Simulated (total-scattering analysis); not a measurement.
# Coordination and bond angles in glassy 59ZrO₂–41SiO₂ (mol %)

Glassy 59ZrO₂–41SiO₂ (mol %) at 300 K, in a periodic box of 66 atoms; ab initio molecular dynamics, DFT, PBE, plane waves, PAW, Langevin thermostat, no spin, fixed volume, run in the unnamed code. The density is 3.78 g/cm³, the mean pressure 0.8 GPa. All curves are averages over 1.7 ps. Such a short run of a small cell gives bond lengths well, but not slow rearrangements or the number of rare bonds. How it was made: atoms packed at random with minimum distances, then run at 3200, 1980 and 1060 K in turn at this level with a cheaper basis. A quench of picoseconds leaves more of the melt's disorder than a real glass has.

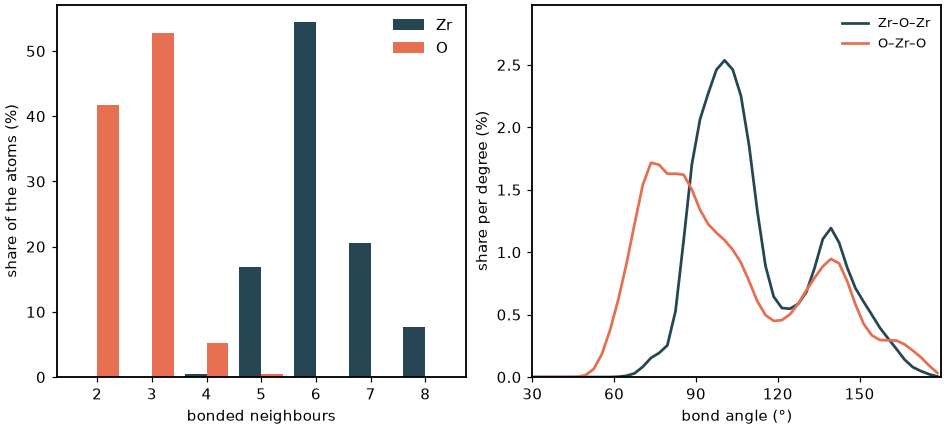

Two atoms count as bonded up to 2.08 Å for Si–O and 3.10 Å for Zr–O, each the first minimum of its pair function. Si has no bars, having too few atoms. 54 % of the Zr atoms have six neighbours (6.18 on average). 53 % of the O atoms have three neighbours (2.65 on average). Four in five Zr–O–Zr angles lie between 88° and 144°. Four in five O–Zr–O angles lie between 68° and 144°.

Values given without a source come from calculations.

Run time: 6.4 min on 1 × NVIDIA GB200 (shared by up to 3 runs) with 16 threads of Arm Neoverse V2, shared host (unnamed code, dynamics of 1500 steps, PBE, Zr13Si9O44, 66 atoms, k-mesh 1×1×1, cutoff 420 eV).
